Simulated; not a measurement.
# A vibronic line shape

A model of a colour centre with displaced harmonic modes; the modes are chosen for illustration and stand for no material. The left panel shows six vibrations and how strongly an electronic transition excites each, the right one the spectrum that follows, at 0 K, 4 K and 600 K. The transition without any vibration lies at 2.709 eV (dashed).

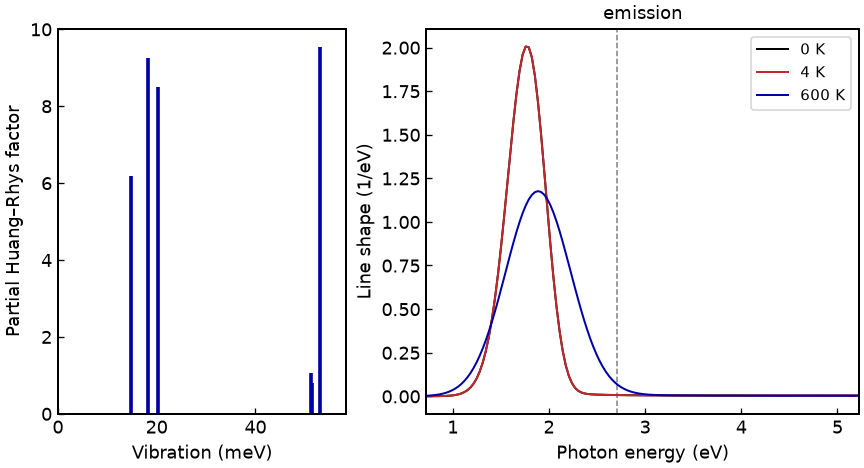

The Huang–Rhys factors add up to 35.31, the mean number of quanta that the transition leaves behind at low temperature. The mode at 53.1 meV carries the largest part of the relaxation energy, which is 1.03 eV in all. At absolute zero the zero-phonon line has a share exp(−35.31) = 4.6 × 10⁻¹⁶ of the line shape, before the factor of the photon energy that emission and absorption add, so the spectrum is all sideband. From 0 K to 600 K the emission's width at half height goes from 448 to 768 meV.

Unless a measurement is named, the values are calculated.

Run time: 0.59 s on 1 thread of AMD EPYC 7R43 (Zen 3), shared host (sum-sidebands (post-processing)).
